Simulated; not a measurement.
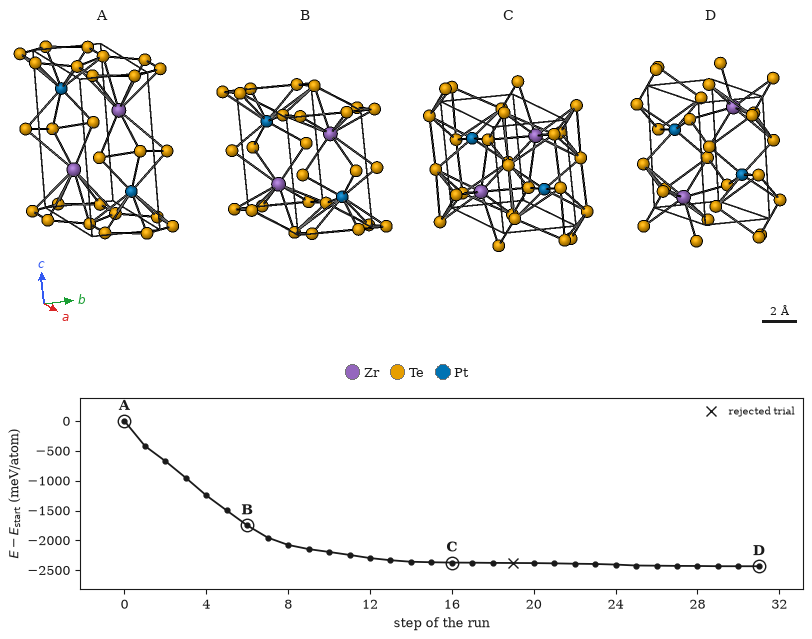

Frames of a relaxation of a crystal of ZrTe$_{3}$Pt (built on the DyB3Mo-11 type type), marked on the history of the run. A ball-and-stick model of the cell of the calculation, seen slightly off an axis.

These are results of DFT, PBEsol, plane waves, PAW, not measurements. Set-up: plane-wave cutoff 420 eV; k-point mesh 4 × 6 × 2; occupations fermi dirac; smearing width 0.03 eV; no spin polarisation; cell and atoms relaxed; force threshold 0.01 eV/Å; at most 120 steps.

### What happens along the run?

The run was cut off at its time limit before the relaxation converged, so the last structure is only a point on the way. The largest moves relative to the cell, 1.73 Å, are those of Te atoms. By element the largest moves are Te 1.73 Å, Zr 1.36 Å, Pt 0.95 Å. Cell: a 7.478 → 8.182 Å (+9.4 %), b 4.350 → 4.126 Å (−5.1 %), c 9.419 → 7.321 Å (−22.3 %), β 102.2° → 92.5°. Volume −17.6 %. Near-neighbour distances that change, for instance: Te–Te 5.940 → 3.275 Å, Pt–Te 3.265 → 5.318 Å, Te–Te 5.341 → 3.422 Å, Te–Te 2.455 → 4.209 Å. Bonds break: Te–Te (2.46 → 4.21 Å), Te–Te (2.49 → 3.66 Å), Te–Te (2.52 → 3.82 Å). Bond angles that change, for instance: Zr–Te–Pt 80.3° → 135.4°, Zr–Te–Zr 139.8° → 100.4°, Pt–Te–Pt 134.0° → 96.6°. The space group stays P2_1/m (No. 11). The energy falls by 2433 meV per atom in 30 accepted moves (31 points after the start). Largest force component: 5 eV/Å at the start, 0.016 eV/Å at the end. Pressure: 9.39 GPa at the start and −0.05 GPa at the end. The line search rejected the trial step at point 19 of the run. Cost: 5.7 min on 4 threads of Arm Neoverse V1, on a shared host, peak memory 1.2 GiB. From step 0 to 6: Te atoms move most (0.71 Å), volume −13.6 %, energy −1749 meV per atom. From step 6 to 16: Te atoms move most (0.95 Å), volume −6.9 %, energy −623 meV per atom. From step 16 to 31: Zr atoms move most (0.64 Å), volume +2.4 %, energy −61.1 meV per atom.
